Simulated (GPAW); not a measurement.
**Work function of 1T-NiS2 monolayer at several levels**

Aim: the work function of both faces of 1T-NiS2 monolayer, and its spread over functionals and bases. Where a layer proves gapped, the work function hangs on where the smearing puts the Fermi level, and the band edges take its place.

Method: GPAW, PAW setups; layer in a repeated cell with vacuum, relaxation of atoms and in-plane cell, in the first sound run; inputs show where later runs differ, in GPAW 26.7.0.

## (1) The starting structure

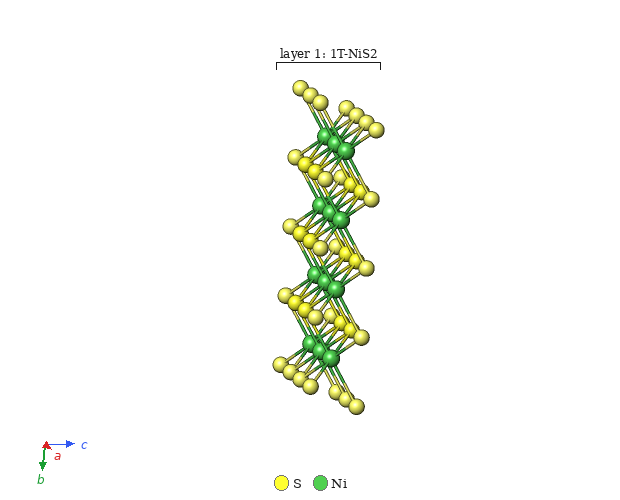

Start, viewed from the side, with the c axis across the page; sulfur yellow, nickel green. 2×3×1 cells are drawn. Some periodic images of atoms are drawn too.

The cell holds 3 atoms: 2 S and 1 Ni. Its edges and angles: a = 3.350 Å, b = 3.350 Å, c = 20.037 Å, α = 90.0°, β = 90.0°, γ = 120.0°. Vacuum lies along c.

## (2) Relaxation

Forces are removed first; all later runs use this geometry.

Input file run.py:

```python
import json
import numpy as np
from ase import Atoms
from ase.filters import FrechetCellFilter
from ase.optimize import BFGS
from gpaw import GPAW, PW

slab = Atoms(
    ['S', 'Ni', 'S'],
    positions=[
        [1.67500, 0.96706, 9.00000],
        [0.00000, 0.00000, 10.01871],
        [-0.00000, 1.93412, 11.03741]],
    cell=[[3.35, 0.0, 0.0], [-1.675, 2.90119, 0.0], [0.0, 0.0, 20.0374]],
    pbc=[True, True, True])

slab.calc = GPAW(mode=PW(600), xc='PBE', kpts={'size': (9, 9, 1), 'gamma': True},
                 occupations={'name': 'fermi-dirac', 'width': 0.05}, nbands='160%',
                 convergence={'density': 1e-05}, maxiter=200,
                 symmetry={'tolerance': 1e-3}, txt='slab.txt')
result = {}
# The in-plane cell is free; stress needs a cell that repeats along all three vectors
path = []
opt = BFGS(FrechetCellFilter(slab, mask=[1, 1, 0, 0, 0, 1]), maxstep=0.2)
opt.attach(lambda: path.append((slab.get_potential_energy(), slab.positions.tolist(), slab.get_forces().tolist())))
result['relaxed'] = bool(opt.run(fmax=0.02, steps=45))
result['path'] = path
result['cell'] = slab.cell.tolist()
print('in-plane lattice', slab.cell.cellpar().round(4)[[0, 1, 5]])
energy = slab.get_potential_energy()
fermi = slab.calc.get_fermi_level()
v = slab.calc.get_electrostatic_potential().mean((0, 1)) - fermi
n = slab.calc.get_pseudo_density().mean((0, 1))
L = slab.cell[2, 2]
z = np.arange(len(v)) * L / len(v)
low, high = slab.positions[:, 2].min(), slab.positions[:, 2].max()
below, above = np.interp([low - 6.8, high + 6.8], z, v)
slopes = [np.interp(x, z, np.gradient(v, z)) for x in (low - 6.8, high + 6.8)]
eps = np.array([[slab.calc.get_eigenvalues(k, s) for k in range(len(slab.calc.get_ibz_k_points()))]
                for s in range(slab.calc.get_number_of_spins())]) - fermi
top, bottom = eps[eps < 0].max(), eps[eps > 0].min()
dipole = slab.get_dipole_moment()[2]
print(f'energy {energy:.4f} eV, Fermi level {fermi:.4f} eV, dipole {dipole:.5f} e A')
print(f'potential 6.8 A off the faces, from the Fermi level: lower {below:.4f} eV, upper {above:.4f} eV')
print(f'slope of the potential there: lower {slopes[0]:.5f}, upper {slopes[1]:.5f} eV/A')
print(f'nearest levels on the mesh: {top:.4f} and {bottom:.4f} eV')
print('magnetic moment', round(slab.get_magnetic_moment(), 3))
result.update(energy=energy, fermi=fermi, dipole=dipole, below=below, above=above, slopes=slopes, edges=[top, bottom],
              z=z.tolist(), v=v.tolist(), n=n.tolist(), positions=slab.positions.tolist(),
              forces=slab.get_forces(apply_constraint=False).tolist(), moments=slab.get_magnetic_moments().tolist())
json.dump(result, open('result.json', 'w'))
```

On the command line:

```sh
$ OMP_NUM_THREADS=1 OPENBLAS_NUM_THREADS=1 python run.py
```

The log of the run:

```text
Step          Energy          fmax
BFGS:    0      -15.831465        2.158935
BFGS:    1      -15.981721        1.544202
BFGS:    2      -16.132983        0.361984
BFGS:    3      -16.140355        0.279092
BFGS:    4      -16.145580        0.312961
BFGS:    5      -16.153053        0.272098
BFGS:    6      -16.158437        0.142466
BFGS:    7      -16.160147        0.047212
BFGS:    8      -16.160321        0.006289
in-plane lattice [  3.3531   3.3531 120.    ]
energy -16.1602 eV, Fermi level -2.5521 eV, dipole 0.00007 e A
potential 6.8 A off the faces, from the Fermi level: lower 5.5557 eV, upper 5.5553 eV
slope of the potential there: lower 0.00012, upper 0.00008 eV/A
nearest levels on the mesh: -0.2752 and 0.3401 eV
magnetic moment 0.0
```

The job ended after 4.6 min (1 thread of Arm Neoverse V1, shared host; peak memory 0.36 GiB).

This run has no spin polarisation, although Ni can carry a moment.

This step gave:

```
dipole along the normal                    : 6.57e-5 e·Å
levels nearest the Fermi level on the mesh : -0.2752, 0.3401 eV from the Fermi level
```

The electrostatic potential energy of an electron (without an applied field's), less the Fermi level, planar mean by z:

| z (Å) | electrostatic potential energy of an electron (without an applied field's), less the Fermi level, planar mean (eV) |
| --- | --- |
| 0 | 5.56 |
| 2 | 5.56 |
| 4 | 5.56 |
| 6 | 5.55 |
| 8 | 2.18 |
| 10 | -10.3 |
| 12 | 1.77 |
| 14 | 5.55 |
| 16 | 5.56 |
| 18 | 5.56 |

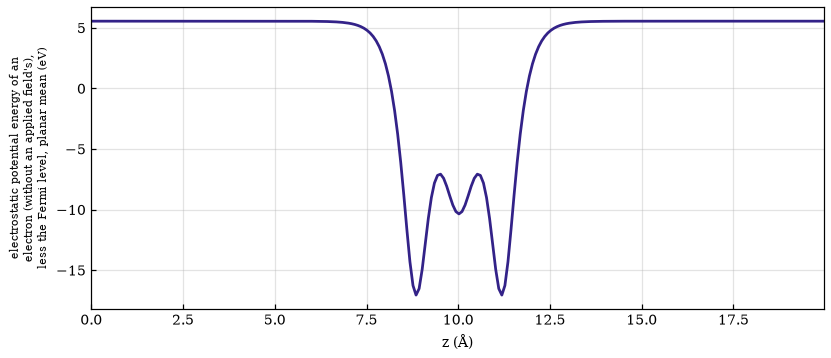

Electrostatic potential energy of an electron (without an applied field's), less the Fermi level, planar mean, plotted against z.

Pseudo valence density, planar mean against z:

| z (Å) | pseudo valence density, planar mean (e/Å³) |
| --- | --- |
| 4 | 0 |
| 6 | 4.0e-4 |
| 8 | 0.165 |
| 10 | 2.19 |
| 12 | 0.182 |
| 14 | 4.5e-4 |
| 16 | 0 |

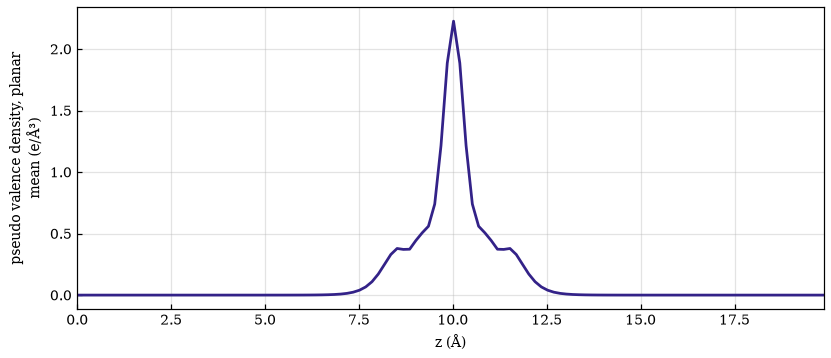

Pseudo valence density, planar mean against z.

The relaxation lowered the energy of the cell by 0.329 eV (energies extrapolated to zero smearing; the optimiser's log prints free energies). The largest force left on a free atom is 0.0063 eV/Å.

## (3) The slab's potential

With the geometry fixed, the planar mean of the potential gives the vacuum level on each side.

This step: GPAW, PAW setups; slab in vacuum (GPAW 26.7.0).

The cell differs from the one that the last finished run ended in (c 20.037 → 20.353 Å).

Edit run.py of step 2 so:

```diff
@@ -3,4 +3,2 @@
 from ase import Atoms
-from ase.filters import FrechetCellFilter
-from ase.optimize import BFGS
 from gpaw import GPAW, PW
@@ -10,21 +8,14 @@
     positions=[
-        [1.67500, 0.96706, 9.00000],
-        [0.00000, 0.00000, 10.01871],
-        [-0.00000, 1.93412, 11.03741]],
-    cell=[[3.35, 0.0, 0.0], [-1.675, 2.90119, 0.0], [0.0, 0.0, 20.0374]],
-    pbc=[True, True, True])
+        [1.67657, 0.96797, 9.00000],
+        [0.00000, 0.00000, 10.17643],
+        [-0.00000, 1.93593, 11.35285]],
+    cell=[[3.35314, 0.0, 0.0], [-1.67657, 2.90391, 0.0], [0.0, 0.0, 20.3528]],
+    pbc=[True, True, False])
 
-slab.calc = GPAW(mode=PW(600), xc='PBE', kpts={'size': (9, 9, 1), 'gamma': True},
+slab.calc = GPAW(mode=PW(400), xc='PBE', kpts={'size': (9, 9, 1), 'gamma': True},
                  occupations={'name': 'fermi-dirac', 'width': 0.05}, nbands='160%',
                  convergence={'density': 1e-05}, maxiter=200,
+                 poissonsolver={'dipolelayer': 'xy'},
                  symmetry={'tolerance': 1e-3}, txt='slab.txt')
 result = {}
-# The in-plane cell is free; stress needs a cell that repeats along all three vectors
-path = []
-opt = BFGS(FrechetCellFilter(slab, mask=[1, 1, 0, 0, 0, 1]), maxstep=0.2)
-opt.attach(lambda: path.append((slab.get_potential_energy(), slab.positions.tolist(), slab.get_forces().tolist())))
-result['relaxed'] = bool(opt.run(fmax=0.02, steps=45))
-result['path'] = path
-result['cell'] = slab.cell.tolist()
-print('in-plane lattice', slab.cell.cellpar().round(4)[[0, 1, 5]])
 energy = slab.get_potential_energy()
```

The log of the run:

```text
energy -16.1001 eV, Fermi level -2.5995 eV, dipole 0.00040 e A
potential 6.8 A off the faces, from the Fermi level: lower 5.5612 eV, upper 5.5529 eV
slope of the potential there: lower 0.00002, upper -0.00002 eV/A
nearest levels on the mesh: -0.2769 and 0.3419 eV
magnetic moment 0.0
```

Run time: 22 s. Hardware: 1 thread; peak memory 0.18 GiB.

This step gave:

```
dipole along the normal                    : 3.98e-4 e·Å
levels nearest the Fermi level on the mesh : -0.2769, 0.3419 eV from the Fermi level
upper work function                        : 5.553 eV
lower work function                        : 5.561 eV
upper ionisation energy                    : 5.830 eV
```

Electrostatic potential energy of an electron (without an applied field's), less the Fermi level, planar mean against z:

| z (Å) | electrostatic potential energy of an electron (without an applied field's), less the Fermi level, planar mean (eV) |
| --- | --- |
| 0 | 5.56 |
| 1 | 5.56 |
| 2 | 5.56 |
| 3 | 5.56 |
| 4 | 5.56 |
| 5 | 5.56 |
| 6 | 5.56 |
| 7 | 5.46 |
| 8 | 3.46 |
| 9 | -16.9 |
| 10 | -9.50 |
| 11 | -10.5 |
| 12 | -0.512 |
| 13 | 5.26 |
| 14 | 5.54 |
| 15 | 5.55 |
| 16 | 5.55 |
| 17 | 5.55 |
| 18 | 5.55 |
| 19 | 5.55 |
| 20 | 5.55 |

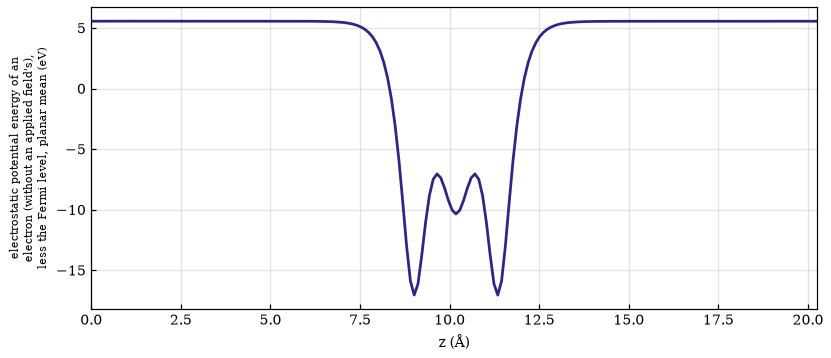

Electrostatic potential energy of an electron (without an applied field's), less the Fermi level, planar mean, plotted against z.

The pseudo valence density, planar mean by z:

| z (Å) | pseudo valence density, planar mean (e/Å³) |
| --- | --- |
| 4 | 0 |
| 6 | 2.6e-4 |
| 8 | 0.110 |
| 10 | 1.80 |
| 12 | 0.256 |
| 14 | 7.1e-4 |
| 16 | 2.6e-6 |

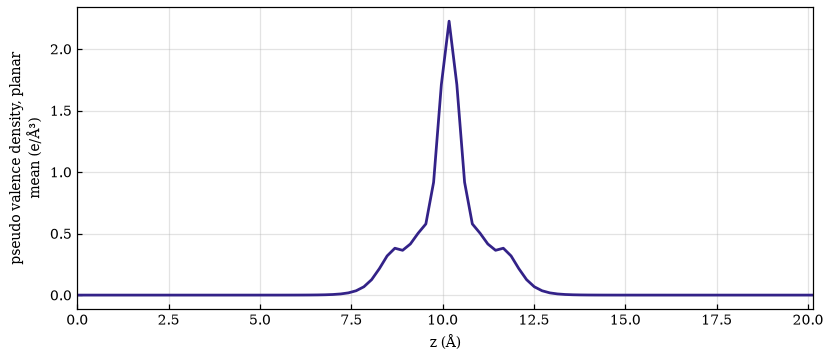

Pseudo valence density, planar mean, plotted against z.

The layer is gapped, so the Fermi level lies somewhere inside the gap, set by smearing and numerics, and these work functions are no property of the material; the band edges below the vacuum level are. The potential is flat to 1.9e-5 eV/Å where it is read, so the vacuum is wide enough.

## (4) Self-consistent run: xc = "vdW-DF2"

The same geometry under vdW-DF2, to see how far the functional moves the levels against the vacuum (the van der Waals functionals take revPBE setups).

Edit run.py of step 3 so:

```diff
@@ -14,3 +14,3 @@
 
-slab.calc = GPAW(mode=PW(400), xc='PBE', kpts={'size': (9, 9, 1), 'gamma': True},
+slab.calc = GPAW(mode=PW(400), xc='vdW-DF2', kpts={'size': (9, 9, 1), 'gamma': True},
                  occupations={'name': 'fermi-dirac', 'width': 0.05}, nbands='160%',
```

The log of the run:

```text
energy -124.4095 eV, Fermi level -2.9416 eV, dipole 0.00040 e A
potential 6.8 A off the faces, from the Fermi level: lower 5.9896 eV, upper 5.9813 eV
slope of the potential there: lower 0.00002, upper -0.00002 eV/A
nearest levels on the mesh: -0.2811 and 0.3398 eV
magnetic moment 0.0
```

It took 29 s on 1 thread; peak memory 0.31 GiB.

This step gave:

```yaml
dipole_along_the_normal: 3.97e-4 e·Å
levels_nearest_the_fermi_level_on_the_mesh: -0.2811, 0.3398 eV from the Fermi level
upper_work_function: 5.981 eV
lower_work_function: 5.990 eV
upper_ionisation_energy: 6.262 eV
```

Table of electrostatic potential energy of an electron (without an applied field's), less the Fermi level, planar mean by z:

| z (Å) | electrostatic potential energy of an electron (without an applied field's), less the Fermi level, planar mean (eV) |
| --- | --- |
| 0 | 5.99 |
| 2 | 5.99 |
| 4 | 5.99 |
| 6 | 5.98 |
| 8 | 3.71 |
| 10 | -9.60 |
| 12 | -0.331 |
| 14 | 5.96 |
| 16 | 5.98 |
| 18 | 5.98 |
| 20 | 5.98 |

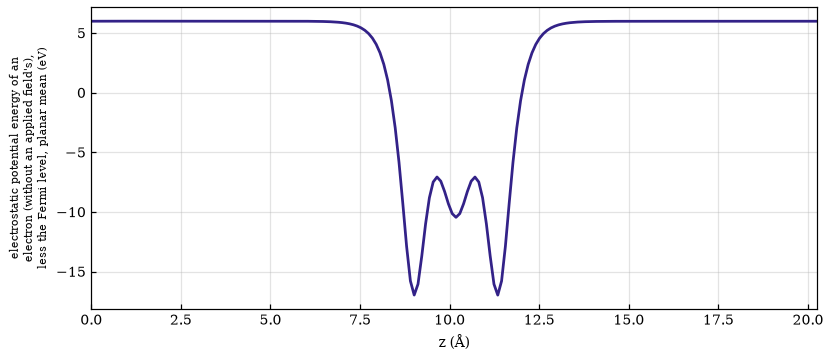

Electrostatic potential energy of an electron (without an applied field's), less the Fermi level, planar mean against z.

Pseudo valence density, planar mean against z:

| z (Å) | pseudo valence density, planar mean (e/Å³) |
| --- | --- |
| 5 | 2.0e-5 |
| 6 | 3.3e-4 |
| 7 | 0.00563 |
| 8 | 0.110 |
| 9 | 0.387 |
| 10 | 1.79 |
| 11 | 0.514 |
| 12 | 0.255 |
| 13 | 0.0165 |
| 14 | 8.8e-4 |
| 15 | 5.3e-5 |

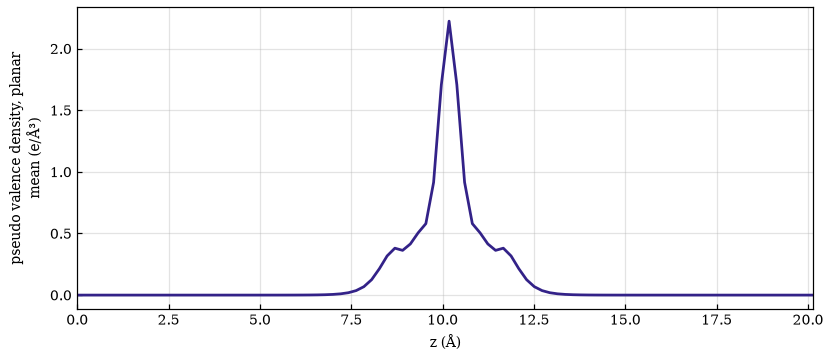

Pseudo valence density, planar mean against z.

Force by atom:

| atom | x (eV/Å) | y (eV/Å) | z (eV/Å) | size |
| --- | --- | --- | --- | --- |
| S1 | 0.00 | 0.00 | -1.03 | 1.03 |
| Ni2 | 0.00 | 0.00 | 0.00 | 0.00 |
| S3 | 0.00 | 0.00 | 1.03 | 1.03 |

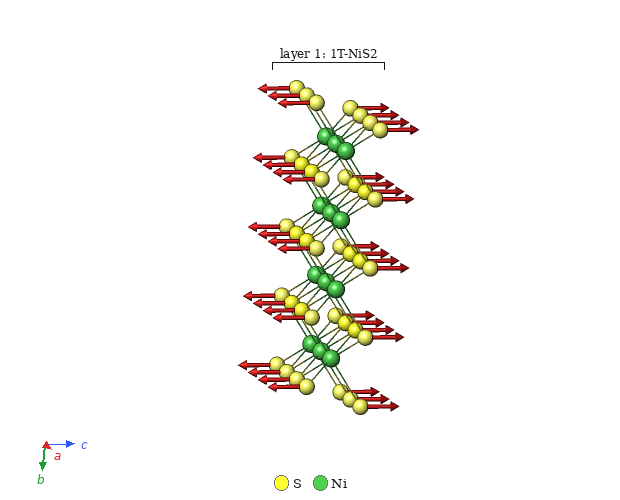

Force as arrows, the longest 1.03 eV/Å. 2×3×1 cells are drawn. Some periodic images of atoms are drawn too.

The highest filled level lies 0.281 eV under the Fermi level, so the ionisation energy from the upper face is 5.981 + 0.281 = 6.262 eV, against 5.830 eV in the base run.

## (5) OptPBE vdW: xc = "optPBE-vdW"

The same geometry under optPBE-vdW, to see how far the functional moves the levels against the vacuum (the van der Waals functionals take revPBE setups).

Edit run.py of step 4 so:

```diff
@@ -14,3 +14,3 @@
 
-slab.calc = GPAW(mode=PW(400), xc='vdW-DF2', kpts={'size': (9, 9, 1), 'gamma': True},
+slab.calc = GPAW(mode=PW(400), xc='optPBE-vdW', kpts={'size': (9, 9, 1), 'gamma': True},
                  occupations={'name': 'fermi-dirac', 'width': 0.05}, nbands='160%',
```

The log of the run:

```text
energy -37.2309 eV, Fermi level -2.8024 eV, dipole 0.00040 e A
potential 6.8 A off the faces, from the Fermi level: lower 5.8116 eV, upper 5.8033 eV
slope of the potential there: lower 0.00002, upper -0.00002 eV/A
nearest levels on the mesh: -0.2709 and 0.3331 eV
magnetic moment 0.0
```

It took 31 s on 1 thread; peak memory 0.31 GiB.

This step gave:

```yaml
levels_nearest_the_fermi_level_on_the_mesh: -0.2709, 0.3331 eV from the Fermi level
upper_work_function: 5.803 eV
lower_work_function: 5.812 eV
upper_ionisation_energy: 6.074 eV
```

The highest filled level lies 0.271 eV under the Fermi level, so the ionisation energy from the upper face is 5.803 + 0.271 = 6.074 eV, against 5.830 eV in the base run.

## (6) Self-consistent run: xc = "RPBE"

The same geometry under RPBE, to see how far the functional moves the levels against the vacuum.

Edit run.py of step 5 so:

```diff
@@ -14,3 +14,3 @@
 
-slab.calc = GPAW(mode=PW(400), xc='optPBE-vdW', kpts={'size': (9, 9, 1), 'gamma': True},
+slab.calc = GPAW(mode=PW(400), xc='RPBE', kpts={'size': (9, 9, 1), 'gamma': True},
                  occupations={'name': 'fermi-dirac', 'width': 0.05}, nbands='160%',
```

The log of the run:

```text
energy -14.9704 eV, Fermi level -2.5097 eV, dipole 0.00040 e A
potential 6.8 A off the faces, from the Fermi level: lower 5.4734 eV, upper 5.4651 eV
slope of the potential there: lower 0.00002, upper -0.00002 eV/A
nearest levels on the mesh: -0.2907 and 0.3556 eV
magnetic moment 0.0
```

Run time: 22 s. Hardware: 1 thread; peak memory 0.18 GiB.

Numbers from this step:

```
dipole along the normal                    : 3.98e-4 e·Å
levels nearest the Fermi level on the mesh : -0.2907, 0.3556 eV from the Fermi level
upper work function                        : 5.465 eV
lower work function                        : 5.473 eV
upper ionisation energy                    : 5.756 eV
```

The highest filled level lies 0.291 eV under the Fermi level, so the ionisation energy from the upper face is 5.465 + 0.291 = 5.756 eV, against 5.830 eV in the base run.

## (7) Self-consistent run: xc = "revPBE"

The same geometry under revPBE, to see how far the functional moves the levels against the vacuum.

Edit run.py of step 6 so:

```diff
@@ -14,3 +14,3 @@
 
-slab.calc = GPAW(mode=PW(400), xc='RPBE', kpts={'size': (9, 9, 1), 'gamma': True},
+slab.calc = GPAW(mode=PW(400), xc='revPBE', kpts={'size': (9, 9, 1), 'gamma': True},
                  occupations={'name': 'fermi-dirac', 'width': 0.05}, nbands='160%',
```

The log of the run:

```text
energy -15.1331 eV, Fermi level -2.5099 eV, dipole 0.00040 e A
potential 6.8 A off the faces, from the Fermi level: lower 5.4658 eV, upper 5.4575 eV
slope of the potential there: lower 0.00002, upper -0.00002 eV/A
nearest levels on the mesh: -0.2885 and 0.3542 eV
magnetic moment 0.0
```

The job ended after 22 s (1 thread; peak memory 0.18 GiB).

This step gave:

```
levels nearest the Fermi level on the mesh : -0.2885, 0.3542 eV from the Fermi level
upper work function                        : 5.457 eV
lower work function                        : 5.466 eV
upper ionisation energy                    : 5.746 eV
```

The highest filled level lies 0.289 eV under the Fermi level, so the ionisation energy from the upper face is 5.457 + 0.289 = 5.746 eV, against 5.830 eV in the base run.

## (8) Self-consistent run: xc = "LDA"

The same geometry under LDA, to see how far the functional moves the levels against the vacuum.

Edit run.py of step 7 so:

```diff
@@ -14,3 +14,3 @@
 
-slab.calc = GPAW(mode=PW(400), xc='revPBE', kpts={'size': (9, 9, 1), 'gamma': True},
+slab.calc = GPAW(mode=PW(400), xc='LDA', kpts={'size': (9, 9, 1), 'gamma': True},
                  occupations={'name': 'fermi-dirac', 'width': 0.05}, nbands='160%',
```

The log of the run:

```text
energy -18.4517 eV, Fermi level -2.8279 eV, dipole 0.00040 e A
potential 6.8 A off the faces, from the Fermi level: lower 5.7811 eV, upper 5.7728 eV
slope of the potential there: lower 0.00002, upper -0.00002 eV/A
nearest levels on the mesh: -0.2417 and 0.3064 eV
magnetic moment 0.0
```

The job ended after 21 s (1 thread; peak memory 0.18 GiB).

This step gave:

| Item | Value |
| --- | --- |
| dipole along the normal | 3.99e-4 e·Å |
| levels nearest the Fermi level on the mesh | -0.2417, 0.3064 eV from the Fermi level |
| upper work function | 5.773 eV |
| lower work function | 5.781 eV |
| upper ionisation energy | 6.015 eV |

The highest filled level lies 0.242 eV under the Fermi level, so the ionisation energy from the upper face is 5.773 + 0.242 = 6.015 eV, against 5.830 eV in the base run.

## (9) Real-space grid: mode = "fd"

A real-space grid is a second complete basis, so it checks the plane-wave result.

Edit run.py of step 8 so:

```diff
@@ -3,3 +3,3 @@
 from ase import Atoms
-from gpaw import GPAW, PW
+from gpaw import GPAW
 
@@ -14,3 +14,3 @@
 
-slab.calc = GPAW(mode=PW(400), xc='LDA', kpts={'size': (9, 9, 1), 'gamma': True},
+slab.calc = GPAW(mode='fd', h=0.18, xc='PBE', kpts={'size': (9, 9, 1), 'gamma': True},
                  occupations={'name': 'fermi-dirac', 'width': 0.05}, nbands='160%',
```

The log of the run:

```text
energy -16.1148 eV, Fermi level -5.5561 eV, dipole 0.00039 e A
potential 6.8 A off the faces, from the Fermi level: lower 5.5602 eV, upper 5.5519 eV
slope of the potential there: lower -0.00000, upper 0.00000 eV/A
nearest levels on the mesh: -0.2748 and 0.3400 eV
magnetic moment 0.0
```

It took 61 s on 1 thread; peak memory 0.38 GiB.

Numbers from this step:

* dipole along the normal: 3.89e-4 e·Å
* levels nearest the Fermi level on the mesh: -0.2748, 0.3400 eV from the Fermi level
* upper work function: 5.552 eV
* lower work function: 5.560 eV
* upper ionisation energy: 5.827 eV

The highest filled level lies 0.275 eV under the Fermi level, so the ionisation energy from the upper face is 5.552 + 0.275 = 5.827 eV, against 5.830 eV in the base run.

(Part 1 of 2 ends here.)

[Logs are printed without paths, hosts, clocks, repeated set-up lines and the standing remarks that a program may print on its own settings, such as how far it seeks lower states.]

[Hosts, paths, dates, database ids (printed as entryN), source tags and the programs' standing remarks are cut or masked in the printed files.]
